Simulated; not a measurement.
# Pd2Pt: one candidate of a structure search

The task: take a trial cell of Pd2Pt to zero force and stress.

Method: DFT PBE, scalar-relativistic, plane waves, PAW.

1 further run of the same task is left out (it didn't finish).

**1. The system as given**

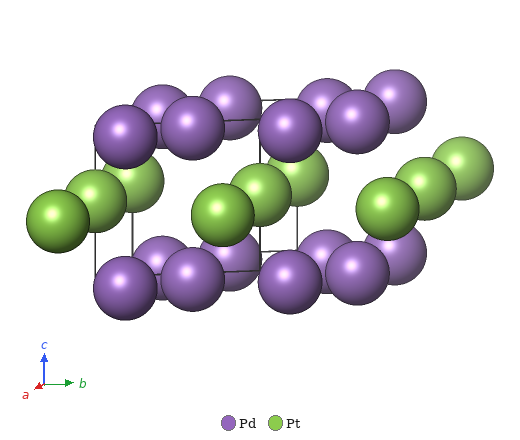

Start, viewed slightly off an axis; palladium purple, platinum green. 2×2×1 cells are drawn. Atoms on the faces are drawn again on the opposite ones.

Structure file:

```
Pd Pt
1.0
     4.09326    0.00000    0.00000
    -2.04663    3.54487    0.00000
     0.00000    0.00000    3.60972
Pd Pt
2 1
Direct
  0.33333 0.66667 0.00000
  0.66667 0.33333 0.00000
  0.00000 0.00000 0.50000
```

A structure generator made this guess: random cell by space group and Wyckoff sites (P6/mmm, No. 191). Its size is a rough estimate.

**2. A first look at the guess**

Input file input.yaml:

```yaml
crystal:
  lattice:
    - [4.0932621, 0.0, 0.0]
    - [-2.04663105, 3.54486896, 0.0]
    - [0.0, 0.0, 3.60971813]
  atoms:
    - { symbol: Pd, position: [0.33333333, 0.66666667, 0.0] }
    - { symbol: Pd, position: [0.66666667, 0.33333333, 0.0] }
    - { symbol: Pt, position: [0.0, 0.0, 0.5] }
basis:
  ecutwfc: 420
kpoints:
  mp_grid: { grid: [6, 6, 6] }
hamiltonian:
  xc: pbe
scf:
  occupations: { method: gaussian, width: 0.1 }
  lower_state_search: "off"
output:
  forces: true
  stress: true
  eigenvalues: true
```

Command:

```
$ dft run input.yaml --threads 1 --pin off --max-ram 2560MiB --backend cpu --events-out ev --progress --plain --runs-dir out
```

Standard output, cut to the lines that bear on the results:

```text
Warning: RAYON_NUM_THREADS=1 ignored (pool sized by the plan → 1); use --threads N
[...]
Pseudopotentials: kind: paw
Pseudopotential: Pd, paw, valence charge 18, recommended cutoff 420 eV (normal), Pd.paw
Pseudopotential: Pt, paw, valence charge 18, recommended cutoff 420 eV (normal), Pt.paw
Functional definition: PBE
[...]
Crystal: 3 atoms, lattice volume = 52.377 Å³
Basis set: ecut = 420 eV, 1009 PW (Γ), exchange–correlation on 60×60×50 points (8 copies of the dense FFT grid, shifted against one another)
Bands: 33, of which v1, the nominal top of the filled ones, is band 27 counted from 1 (26 counted from 0)
Symmetry: 24 space group operations
Space group: P6/mmm (ITA 191), of the structure as read, at distance tolerance 3.7e-5 Å
k-points: 28 of 216
[...]
SCF iter   1: F=—  HF=-26466.455872 eV  |F-HF|=—  |Δ(HF+E_count)|=         —  Δρ=9.10e-3  dr2=7.27e-2  ethr=1.77e-3  ⟨swp⟩=5.1  Hψ=3567  notcnv=0  defer=5
[...]
SCF iter   6: F=-26466.450344 eV  HF=-26466.450344 eV  |F-HF|=1.43e-9  |Δ(HF+E_count)|=   6.93e-8  Δρ=1.17e-5  dr2=7.34e-8  ethr=1.85e-10  ⟨swp⟩=5.6  Hψ=3715  notcnv=0
[...]
SCF converged after 6 iterations
Free energy (F): -26466.450344 eV
[...]
E sigma→0 (E₀):  -26466.430866 eV
Entropy (-TS):   -0.038956 eV (-12.985 meV/atom)
Fermi energy:    16.956898 eV
[...]
--- Forces (eV/Å), atoms counted from 1 ---
  atom   1  Pd     0.00000000    -0.00000000     0.00000000
  atom   2  Pd     0.00000000     0.00000000     0.00000000
  atom   3  Pt     0.00000000    -0.00000000     0.00000000
[...]
--- Stress (GPa, compression-positive) ---
       14.340456       0.000000       0.000000
        0.000000      14.340456       0.000000
        0.000000       0.000000     -17.790023
  P = ⅓ Tr σ = 3.6303 GPa (36.303 kbar)
--- Band table (eV; the first three rows and the last of 28) ---
[...]
```

It took 1.2 s on 1 thread of Intel Xeon 6975P-C (Granite Rapids), shared host; peak memory 0.36 GiB.

From the probe: pressure 3.6 GPa, largest force 0.00 eV/Å, gap on this mesh none (metal). A cheap, loose relaxation comes first.

**3. Rough relaxation on the coarse mesh**

Edit input.yaml of step 2 so:

```diff
@@ -22 +22,6 @@
   eigenvalues: true
+relax:
+  adjacent_minimum: "off"
+  f_tol: 0.04
+  max_steps: 70
+  cell: { stress_tol: 0.4 }
```

Command:

```
$ dft run input.yaml --threads 1 --pin off --max-ram 2560MiB --backend cpu --events-out ev --progress --plain --runs-dir out
```

Standard output:

```text
Warning: RAYON_NUM_THREADS=1 ignored (pool sized by the plan → 1); use --threads N
Engine: dft, x86_64-unknown-linux-gnu
[... 4 set-up lines as earlier in the session ...]
  parameter kappa = 0.804
  parameter beta = 0.06672455060314922
  exchange = pbe_x(kappa = kappa, mu = beta*pi^2/3)
  correlation = pbe_c(beta = beta)
Crystal: 3 atoms, lattice volume = 52.377 Å³
Basis set: ecut = 420 eV, 1009 PW (Γ), exchange–correlation on 60×60×50 points (8 copies of the dense FFT grid, shifted against one another)
Bands: 33, of which v1, the nominal top of the filled ones, is band 27 counted from 1 (26 counted from 0)
[... 2 set-up lines as earlier in the session ...]
k-points: 28 of 216
Non-local potential: Pd, projectors of the file, l = 0: 2, l = 1: 2, l = 2: 2, l = 3: 1
Non-local potential: Pt, projectors of the file, l = 0: 3, l = 1: 2, l = 2: 2, l = 3: 1
PAW form: soft (Blöchl's): semilocal exchange-correlation on the pseudo side does not see the compensation charge
PAW one-centre angular grid: Pd, 590 points (default); XC on 64 Gauss nodes
PAW one-centre angular grid: Pt, 590 points (default); XC on 64 Gauss nodes
Initial density: superposition of atomic densities (neutral atoms: chi_scale 0, normalization atom), corrected by the library's trained network
Initial wavefunctions: pseudopotential atomic-orbital guess
Functional: x = pbe(κ = 0.804, μ = 0.2195149727645171), c = pbe(β = 0.06672455060314922)
SCF iter   1: F=—  HF=-26466.455872 eV  |F-HF|=—  |Δ(HF+E_count)|=         —  Δρ=9.10e-3  dr2=7.27e-2  ethr=1.77e-3  ⟨swp⟩=5.1  Hψ=3567  notcnv=0  defer=5
preconditioner: auto → Kerker (q_TF=auto, 2.742 Å⁻¹)  [metal: Δε(μ)=0.047 eV  Ē_g=8.019 eV  σ=0.100 eV  W_gap=0.25  n_scr=20 (ndim 8)  ℏωp=28.1 eV  f_vac=0.000  D(μ)=7.16/eV (n_scr^D=106)]
SCF iter   2: F=—  HF=-26466.451725 eV  |F-HF|=—  |Δ(HF+E_count)|=   4.15e-3  Δρ=4.41e-3  dr2=1.84e-2  ethr=1.35e-4  ⟨swp⟩=1.0  Hψ=1148  notcnv=0  defer=6
SCF iter   3: F=—  HF=-26466.450349 eV  |F-HF|=—  |Δ(HF+E_count)|=   1.38e-3  Δρ=7.46e-4  dr2=3.86e-4  ethr=3.41e-5  ⟨swp⟩=1.1  Hψ=901  notcnv=0  defer=6
SCF iter   4: F=—  HF=-26466.450338 eV  |F-HF|=—  |Δ(HF+E_count)|=   1.14e-5  Δρ=1.58e-4  dr2=9.84e-6  ethr=7.14e-7  ⟨swp⟩=2.0  Hψ=1171  notcnv=0  defer=6
SCF iter   5: F=—  HF=-26466.450344 eV  |F-HF|=—  |Δ(HF+E_count)|=   6.67e-6  Δρ=5.06e-5  dr2=1.68e-6  ethr=1.82e-8  ⟨swp⟩=2.1  Hψ=1399  notcnv=0  defer=6
SCF iter   6: F=-26466.450344 eV  HF=-26466.450344 eV  |F-HF|=1.43e-9  |Δ(HF+E_count)|=   6.93e-8  Δρ=1.17e-5  dr2=7.34e-8  ethr=1.85e-10  ⟨swp⟩=5.6  Hψ=3715  notcnv=0
SCF 1 converged in 6 iterations: F = -26466.450344 eV  dr2 = 7.34e-8
relax step   1: F+E_penalty+E_count = -26466.45034437 eV  Δ(F+E_penalty+E_count) = +0.000e0 eV  max|allowed force component| = 4.318e-17 eV/Å  Δτ_max = 0.0000 Å  P = +3.630 GPa  Ω = 52.377 Å³  (6 SCF iters, dr2 threshold 1.00e-7 eV, accepted)
Crystal: 3 atoms, lattice volume = 52.167 Å³
Basis set: ecut = 420 eV, 977 PW (Γ), exchange–correlation on 60×60×50 points (8 copies of the dense FFT grid, shifted against one another)
Initial density: handed on by an earlier stage of this run
Initial wavefunctions: those handed on with the density
iter 1 solved again at ethr=4.70e-5 eV; its pass at ethr=3.10e-3 eV (dr2=2.54e-2 eV) is discarded
SCF iter   1: F=—  HF=-26466.921237 eV  |F-HF|=—  |Δ(HF+E_count)|=         —  Δρ=7.73e-3  dr2=2.40e-2  ethr=4.70e-5  ⟨swp⟩=1.3  Hψ=4615  notcnv=0
preconditioner: auto → Kerker (q_TF=auto, 2.744 Å⁻¹)  [metal: Δε(μ)=0.008 eV  Ē_g=7.929 eV  σ=0.100 eV  W_gap=0.04  n_scr=20 (ndim 8)  ℏωp=28.2 eV  f_vac=0.000  D(μ)=9.22/eV (n_scr^D=150)]
SCF iter   2: F=—  HF=-26466.917842 eV  |F-HF|=—  |Δ(HF+E_count)|=   3.39e-3  Δρ=3.40e-3  dr2=4.88e-3  ethr=4.45e-5  ⟨swp⟩=1.0  Hψ=924  notcnv=0
SCF iter   3: F=—  HF=-26466.917356 eV  |F-HF|=—  |Δ(HF+E_count)|=   4.86e-4  Δρ=8.88e-4  dr2=2.36e-4  ethr=9.04e-6  ⟨swp⟩=2.4  Hψ=1322  notcnv=0
SCF iter   4: F=—  HF=-26466.917416 eV  |F-HF|=—  |Δ(HF+E_count)|=   5.94e-5  Δρ=1.61e-4  dr2=1.69e-5  ethr=4.36e-7  ⟨swp⟩=1.1  Hψ=959  notcnv=0
SCF iter   5: F=—  HF=-26466.917418 eV  |F-HF|=—  |Δ(HF+E_count)|=   1.76e-6  Δρ=6.79e-5  dr2=3.06e-6  ethr=3.13e-8  ⟨swp⟩=2.6  Hψ=1440  notcnv=0
SCF iter   6: F=—  HF=-26466.917418 eV  |F-HF|=—  |Δ(HF+E_count)|=   1.81e-8  Δρ=2.20e-5  dr2=3.37e-7  ethr=5.67e-9  ⟨swp⟩=2.5  Hψ=1363  notcnv=0
SCF iter   7: F=-26466.917418 eV  HF=-26466.917418 eV  |F-HF|=3.30e-9  |Δ(HF+E_count)|=   5.34e-8  Δρ=6.01e-6  dr2=2.03e-8  ethr=5.56e-10  ⟨swp⟩=3.9  Hψ=2681  notcnv=0
SCF 2 converged in 7 iterations: F = -26466.917418 eV  dr2 = 2.03e-8
relax step   2: F+E_penalty+E_count = -26466.91741757 eV  Δ(F+E_penalty+E_count) = -4.671e-1 eV  max|allowed force component| = 2.930e-17 eV/Å  Δτ_max = 0.0000 Å  P = -1.020 GPa  Ω = 52.167 Å³  energy of the carried Pulay correction = -3.250e-4 eV  (7 SCF iters, dr2 threshold 3.00e-7 eV, accepted)
Crystal: 3 atoms, lattice volume = 50.844 Å³
iter 1 solved again at ethr=5.08e-5 eV; its pass at ethr=3.10e-3 eV (dr2=2.74e-2 eV) is discarded
SCF iter   1: F=—  HF=-26467.321238 eV  |F-HF|=—  |Δ(HF+E_count)|=         —  Δρ=7.95e-3  dr2=2.51e-2  ethr=5.08e-5  ⟨swp⟩=1.9  Hψ=4403  notcnv=0
preconditioner: auto → Kerker (q_TF=auto, 2.756 Å⁻¹)  [metal: Δε(μ)=0.023 eV  Ē_g=8.120 eV  σ=0.100 eV  W_gap=0.13  n_scr=20 (ndim 8)  ℏωp=28.5 eV  f_vac=0.000  D(μ)=9.11/eV (n_scr^D=148)]
SCF iter   2: F=—  HF=-26467.317566 eV  |F-HF|=—  |Δ(HF+E_count)|=   3.67e-3  Δρ=3.55e-3  dr2=5.31e-3  ethr=4.65e-5  ⟨swp⟩=1.0  Hψ=924  notcnv=0
SCF iter   3: F=—  HF=-26467.316968 eV  |F-HF|=—  |Δ(HF+E_count)|=   5.98e-4  Δρ=9.57e-4  dr2=2.87e-4  ethr=9.83e-6  ⟨swp⟩=2.4  Hψ=1288  notcnv=0
SCF iter   4: F=—  HF=-26467.317018 eV  |F-HF|=—  |Δ(HF+E_count)|=   5.00e-5  Δρ=1.83e-4  dr2=2.13e-5  ethr=5.31e-7  ⟨swp⟩=1.5  Hψ=1141  notcnv=0
SCF iter   5: F=—  HF=-26467.317020 eV  |F-HF|=—  |Δ(HF+E_count)|=   1.97e-6  Δρ=7.40e-5  dr2=2.86e-6  ethr=3.94e-8  ⟨swp⟩=2.0  Hψ=1254  notcnv=0
SCF iter   6: F=—  HF=-26467.317020 eV  |F-HF|=—  |Δ(HF+E_count)|=   7.66e-8  Δρ=2.16e-5  dr2=3.17e-7  ethr=5.29e-9  ⟨swp⟩=2.5  Hψ=1481  notcnv=0
SCF iter   7: F=-26467.317020 eV  HF=-26467.317020 eV  |F-HF|=8.90e-9  |Δ(HF+E_count)|=   4.71e-8  Δρ=5.89e-6  dr2=2.20e-8  ethr=5.56e-10  ⟨swp⟩=3.8  Hψ=2627  notcnv=0
SCF 3 converged in 7 iterations: F = -26467.317020 eV  dr2 = 2.20e-8
relax step   3: F+E_penalty+E_count = -26467.31701996 eV  Δ(F+E_penalty+E_count) = -3.996e-1 eV  max|allowed force component| = 6.322e-17 eV/Å  Δτ_max = 0.0000 Å  P = -1.746 GPa  Ω = 50.844 Å³  energy of the carried Pulay correction = -8.659e-5 eV  (7 SCF iters, dr2 threshold 3.00e-7 eV, accepted)
[... from here on, the SCF cycles and remarks between the steps are left out ...]
relax step   4: F+E_penalty+E_count = -26467.70073081 eV  Δ(F+E_penalty+E_count) = -3.837e-1 eV  max|allowed force component| = 5.089e-17 eV/Å  Δτ_max = 0.0000 Å  P = -1.165 GPa  Ω = 49.262 Å³  energy of the carried Pulay correction = +3.101e-4 eV  (6 SCF iters, dr2 threshold 3.00e-7 eV, accepted)
relax step   5: F+E_penalty+E_count = -26468.06836981 eV  Δ(F+E_penalty+E_count) = -3.676e-1 eV  max|allowed force component| = 3.701e-17 eV/Å  Δτ_max = 0.0000 Å  P = -0.085 GPa  Ω = 47.784 Å³  energy of the carried Pulay correction = +6.787e-4 eV  (6 SCF iters, dr2 threshold 3.00e-7 eV, accepted)
relax step   6: F+E_penalty+E_count = -26468.35666664 eV  Δ(F+E_penalty+E_count) = -2.883e-1 eV  max|allowed force component| = 2.467e-17 eV/Å  Δτ_max = 0.0000 Å  P = +2.160 GPa  Ω = 46.464 Å³  energy of the carried Pulay correction = +9.795e-4 eV  (6 SCF iters, dr2 threshold 3.00e-7 eV, accepted)
relax step   7: F+E_penalty+E_count = -26468.37344187 eV  Δ(F+E_penalty+E_count) = -1.678e-2 eV  max|allowed force component| = 7.401e-17 eV/Å  Δτ_max = 0.0000 Å  P = +2.931 GPa  Ω = 46.254 Å³  energy of the carried Pulay correction = +8.591e-4 eV  (6 SCF iters, dr2 threshold 3.00e-7 eV, accepted)
relax step   8: F+E_penalty+E_count = -26468.39005904 eV  Δ(F+E_penalty+E_count) = -1.662e-2 eV  max|allowed force component| = 3.701e-17 eV/Å  Δτ_max = 0.0000 Å  P = -0.186 GPa  Ω = 46.950 Å³  energy of the carried Pulay correction = +5.702e-4 eV  (6 SCF iters, dr2 threshold 3.00e-7 eV, accepted)
relax step   9: F+E_penalty+E_count = -26468.39006091 eV  Δ(F+E_penalty+E_count) = -1.869e-6 eV  max|allowed force component| = 6.322e-17 eV/Å  Δτ_max = 0.0000 Å  P = +0.527 GPa  Ω = 46.778 Å³  energy of the carried Pulay correction = +6.796e-4 eV  (6 SCF iters, dr2 threshold 3.00e-7 eV, rejected (line search))
relax step  10: F+E_penalty+E_count = -26468.39031811 eV  Δ(F+E_penalty+E_count) = -2.591e-4 eV  max|allowed force component| = 3.701e-17 eV/Å  Δτ_max = 0.0000 Å  P = -0.001 GPa  Ω = 46.904 Å³  energy of the carried Pulay correction = +6.049e-4 eV  (6 SCF iters, accepted)
relax step  11: F+E_penalty+E_count = -26468.39414540 eV  Δ(F+E_penalty+E_count) = -3.827e-3 eV  max|allowed force component| = 4.472e-17 eV/Å  Δτ_max = 0.0000 Å  P = +0.315 GPa  Ω = 46.904 Å³  stress off target by 4.72e-1 GPa  SCF on the basis re-selected at this cell (its energy is not comparable with the rows above)  (6 SCF iters)
relax step  12: F+E_penalty+E_count = -26468.39426658 eV  Δ(F+E_penalty+E_count) = -1.212e-4 eV  max|allowed force component| = 9.252e-18 eV/Å  Δτ_max = 0.0000 Å  P = +0.031 GPa  Ω = 46.978 Å³  energy of the carried Pulay correction = -3.068e-5 eV  (6 SCF iters, dr2 threshold 3.00e-7 eV, accepted)
iter 1 solved again at ethr=6.08e-9 eV; its pass at ethr=3.10e-3 eV (dr2=3.28e-6 eV) is discarded
SCF iter   1: F=—  HF=-26468.394341 eV  |F-HF|=—  |Δ(HF+E_count)|=         —  Δρ=4.07e-6  dr2=1.40e-9  ethr=6.08e-9  ⟨swp⟩=3.7  Hψ=6114  notcnv=0
preconditioner: auto → none  [metal: Δε(μ)=0.011 eV  Ē_g=8.895 eV  σ=0.100 eV  W_gap=0.06  n_scr=8 (ndim 8)  ℏωp=29.7 eV  f_vac=0.000  D(μ)=7.78/eV (n_scr^D=136)]
iter 2 did not close the SCF: its close was put off for the readings that it lacked (scf_convergence_deferred on its scf_iter line)
SCF iter   2: F=-26468.394294 eV  HF=-26468.394294 eV  |F-HF|=2.26e-10  |Δ(HF+E_count)|=   4.72e-5  Δρ=1.74e-6  dr2=2.30e-10  ethr=2.59e-12  ⟨swp⟩=2.5  Hψ=1754  notcnv=0
iter 3 did not close the SCF: its close was put off for the readings that it lacked (scf_convergence_deferred on its scf_iter line)
SCF iter   3: F=-26468.394294 eV  HF=-26468.394294 eV  |F-HF|=7.28e-12  |Δ(HF+E_count)|=  2.47e-10  Δρ=3.97e-7  dr2=2.24e-11  ethr=1.00e-12  ⟨swp⟩=2.1  Hψ=1684  notcnv=0
iter 4 did not close the SCF: its close was put off for the readings that it lacked (scf_convergence_deferred on its scf_iter line)
SCF iter   4: F=-26468.394294 eV  HF=-26468.394294 eV  |F-HF|=3.64e-12  |Δ(HF+E_count)|=  1.82e-11  Δρ=9.97e-8  dr2=2.02e-12  ethr=1.00e-12  ⟨swp⟩=1.0  Hψ=924  notcnv=0
iter 5 did not close the SCF: its close was put off for the readings that it lacked (scf_convergence_deferred on its scf_iter line)
SCF iter   5: F=-26468.394294 eV  HF=-26468.394294 eV  |F-HF|=0.00e0  |Δ(HF+E_count)|=  3.64e-12  Δρ=4.07e-8  dr2=1.98e-13  ethr=1.00e-12  ⟨swp⟩=1.0  Hψ=924  notcnv=0
SCF iter   6: F=-26468.394294 eV  HF=-26468.394294 eV  |F-HF|=7.28e-12  |Δ(HF+E_count)|=  7.28e-12  Δρ=3.95e-9  dr2=4.85e-15  ethr=1.00e-12  ⟨swp⟩=1.0  Hψ=1960  notcnv=0
SCF 13 converged in 6 iterations: F = -26468.394294 eV  dr2 = 4.85e-15
relax step  13: F+E_penalty+E_count = -26468.39429399 eV  Δ(F+E_penalty+E_count) = -2.741e-5 eV  max|allowed force component| = 3.392e-17 eV/Å  Δτ_max = 0.0000 Å  P = +0.030 GPa  Ω = 46.978 Å³  stress off target by 3.69e-2 GPa  SCF on the basis re-selected at this cell (its energy is not comparable with the rows above)  (6 SCF iters)
basis re-selected at this cell: Δ(F+E_penalty+E_count) = -2.741e-5 eV, ΔP = -0.001 GPa vs the last step (what re-selecting the basis moved, of the pressure what is left beyond the Pulay correction that the steps carried, after the strain that the cell walked since its last selection, with what the two solves' SCF thresholds leave and, on support functions, any second-order correction that the steps lacked; it is no measure of the basis error at this ecutwfc). This SCF's stress stands 3.69e-2 GPa from its target on what of the cell is left free (relax.cell.stress_tol is 4.00e-1 GPa) and its largest allowed force component is 3.39e-17 eV/Å (relax.f_tol is 4.00e-2 eV/Å): within both
SCF converged after 6 iterations
Free energy (F): -26468.394294 eV
Harris-Foulkes:  -26468.394294 eV  (|F-HF|=7.28e-12)
Internal energy: -26468.355395 eV  (E = F + TS)
E sigma→0 (E₀):  -26468.374845 eV
Entropy (-TS):   -0.038899 eV (-12.966 meV/atom)
Fermi energy:    19.513712 eV
--- Per-component energies (eV) ---
  E_band       = -467.059731
  E_kinetic    = 1662.913362
  E_local      = -5200.391719  (includes V_loc(G=0)·N_el)
  E_nonlocal   = 634.806535
  E_hartree    = 2053.828293
  E_xc         = -598.120628
  E_vxc        = -724.716029  (∫ρ·V_xc dr)
  E_paw        = -16954.509534  (= ΣΔE_a)
  E_vpaw       = -947.329046  (= ΣTr[D̂ρ^β])
  E_aug_tail   = 0.000577  (compensation charges beyond the density's cutoff)
  E_ewald      = -8066.882280
  E_smearing   = -0.038899  (= −TS)
  E_closure    = 0.000000  (closes the sum)
  Σ components = -26468.394294   (vs F -26468.394294, Δ=0.00e0)
--- Forces (eV/Å), atoms counted from 1 ---
  atom   1  Pd     0.00000000     0.00000000    -0.00000000
  atom   2  Pd    -0.00000000    -0.00000000     0.00000000
  atom   3  Pt     0.00000000     0.00000000     0.00000000
  max |Σ_I F_I| component: 1.39e-17 eV/Å
--- Stress (GPa, compression-positive) ---
        0.036944       0.000000      -0.000000
        0.000000       0.036944      -0.000000
       -0.000000      -0.000000       0.017059
  P = ⅓ Tr σ = 0.0303 GPa (0.303 kbar)
--- Band table (eV; the first three rows and the last of 28) ---
  k-point 0: bands = ["-78.2985", "-64.5831", "-64.5242", "-32.4729", "-32.4729", "-32.4252", "-30.4307", "-30.4307", "-30.1593", "-30.1593", "-30.1387", "-30.0879", "11.7051", "14.1926", "16.0783", "16.1085", "16.1830", "16.1830", "16.3416", "16.3416", "17.0976", "17.0976", "17.9260", "17.9260", "18.0419", "18.0419", "19.7614", "19.7614", "26.1047", "26.4004", "26.4004", "27.3729", "27.3729"]
  k-point 1: bands = ["-78.2940", "-64.5766", "-64.5179", "-32.5148", "-32.4636", "-32.4636", "-30.4232", "-30.4232", "-30.2119", "-30.1572", "-30.1542", "-30.1542", "12.4469", "14.9057", "15.7041", "15.7041", "15.8692", "15.8692", "16.7842", "16.9094", "17.0076", "17.0076", "17.8879", "17.8879", "18.3714", "18.3714", "19.5229", "19.5229", "26.1729", "27.2874", "27.2874", "27.6137", "27.8350"]
  k-point 2: bands = ["-78.2850", "-64.5636", "-64.5053", "-32.6914", "-32.4448", "-32.4448", "-30.4080", "-30.4080", "-30.3567", "-30.2944", "-30.1438", "-30.1438", "14.1753", "14.8956", "14.8956", "15.0296", "15.0296", "16.1434", "17.0880", "17.0880", "17.4443", "17.4443", "18.8862", "18.9475", "18.9475", "18.9786", "19.3675", "19.3675", "25.9360", "27.4924", "28.0926", "28.6625", "28.6625"]
  k-point 27: bands = ["-78.2804", "-64.5281", "-64.5281", "-32.7810", "-32.4373", "-32.4373", "-30.4262", "-30.3935", "-30.3935", "-30.2701", "-30.2701", "-30.1090", "14.1526", "15.0368", "15.0368", "15.6090", "15.9043", "15.9043", "16.7170", "16.7170", "17.4385", "17.4385", "17.8059", "19.4647", "19.7857", "19.9241", "19.9241", "21.7561", "24.3099", "24.3099", "25.8478", "26.9601", "26.9601"]
--- Relaxed structure (11 steps of the walk, 10 accepted, 2 SCFs on fresh bases) ---
  F+E_penalty+E_count = -26468.39429399 eV   max|allowed force component| = 3.392e-17 eV/Å   (the final SCF, on the basis selected at the relaxed cell)
  cell:  # Å, volume = 46.9779 Å³
    - [4.498207299300198, -9.832617474778876e-34, 0.0]
    - [-2.249103649650099, 3.895561792682563, 0.0]
    - [0.0, 0.0, 2.6809200716941683]
  atoms:
    - { symbol: Pd, position: [0.33333333333333337, 0.6666666666666667, 0.0] }
    - { symbol: Pd, position: [0.6666666666666667, 0.33333333333333337, 0.0] }
    - { symbol: Pt, position: [8.938461266373028e-35, 5.395278222327497e-35, 0.5000000000000001] }
```

Run time: 19 s. Hardware: 1 thread of Intel Xeon 6975P-C (Granite Rapids), shared host; peak memory 0.38 GiB.

The steps of the relaxation:

| step | E - E(step 1) (eV/cell) | largest force component (eV/Å) | pressure (GPa) | volume (Å³) |
| --- | --- | --- | --- | --- |
| 1 | 0.0000 | 0.0000 | 3.63 | 52.38 |
| 2 | -0.4671 | 0.0000 | -1.02 | 52.17 |
| 3 | -0.8667 | 0.0000 | -1.75 | 50.84 |
| 4 | -1.2504 | 0.0000 | -1.17 | 49.26 |
| 5 | -1.6180 | 0.0000 | -0.08 | 47.78 |
| 6 | -1.9063 | 0.0000 | 2.16 | 46.46 |
| 7 | -1.9231 | 0.0000 | 2.93 | 46.25 |
| 8 | -1.9397 | 0.0000 | -0.19 | 46.95 |
| 9 | -1.9397 | 0.0000 | 0.53 | 46.78 |
| 10 | -1.9400 | 0.0000 | 0.00 | 46.90 |
| 11 | -1.9438 | 0.0000 | 0.31 | 46.90 |
| 12 | -1.9439 | 0.0000 | 0.03 | 46.98 |
| 13 | -1.9440 | 0.0000 | 0.03 | 46.98 |

Step 1 is the start. Steps 11, 13 each repeat the geometry before them on a plane-wave basis chosen anew, so the energy can jump there without any move. Step 9 was tried and not accepted.

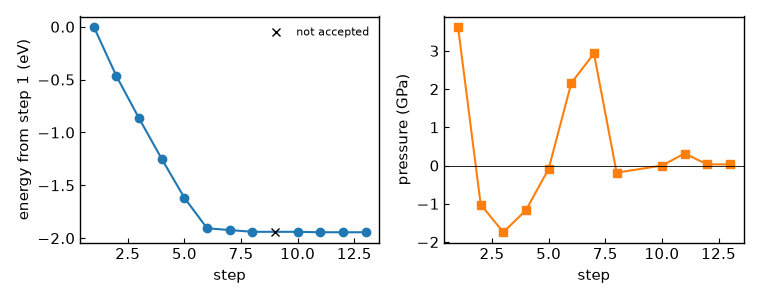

Energy and pressure along the relaxation.

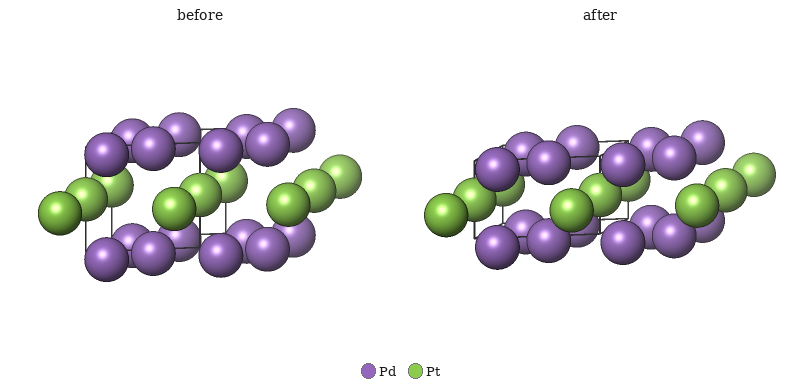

Before and after, at one scale.

|  | before | after | change |
| --- | --- | --- | --- |
| a (Å) | 4.093 | 4.498 | +9.9 % |
| b (Å) | 4.093 | 4.498 | +9.9 % |
| c (Å) | 3.610 | 2.681 | -25.7 % |
| volume (Å³/atom) | 17.46 | 15.66 | -10.3 % |
| shortest distance (Å) | 2.363 | 2.597 | +9.9 % |
| space group (0.01 Å) | P6/mmm | P6/mmm | same |

The run keeps the 24 symmetry operations of the start, so it could not have lowered the symmetry.

[end of part 1 of 2]
